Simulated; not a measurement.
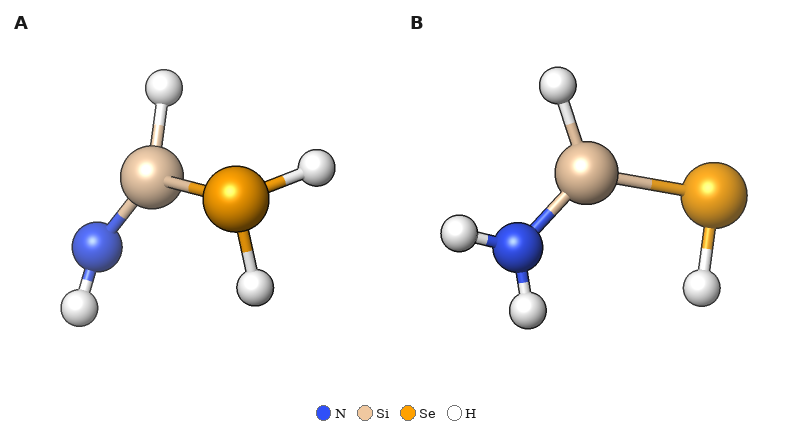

2 stationary structures of one formula. Charge +1, singlet. Geometries: PBE0-D4/def2-TZVP. Electronic energies: PBE-D4/def2-TZVPP, without zero-point energy. No frequency run is at hand to confirm each as a minimum. Each is one conformer, not always the lowest.

> Rank them by energy, lowest first.

B is lowest (Cs); A lies 244.2 kJ/mol above it (C1).

Give E(B) − E(A) in kJ/mol at these levels too: RHF-CCSD(T) (frozen core)/def2-TZVPP; B3LYP-D4/def2-TZVPP; PBE-D4/def2-TZVPP; PBE0-D4/def2-TZVPP; PBE0-D4/def2-TZVP; ωB97M-V/def2-TZVPP; r2SCAN-D4/def2-TZVPP.

| level | E(B) − E(A) (kJ/mol) |
| --- | --- |
| RHF-CCSD(T) (frozen core)/def2-TZVPP | −256.6 |
| B3LYP-D4/def2-TZVPP | −257.9 |
| PBE-D4/def2-TZVPP | −244.2 |
| PBE0-D4/def2-TZVPP | −266.4 |
| PBE0-D4/def2-TZVP | −265.6 |
| ωB97M-V/def2-TZVPP | −268.9 |
| r2SCAN-D4/def2-TZVPP | −258.0 |

Timing: 14 timed runs behind this (inputs of 7 atoms) took 1.2 to 31 s of wall time each (median 2.4 s), on 2 threads of Intel Xeon Platinum 8488C. The hosts were shared with other jobs. The program was a development build.
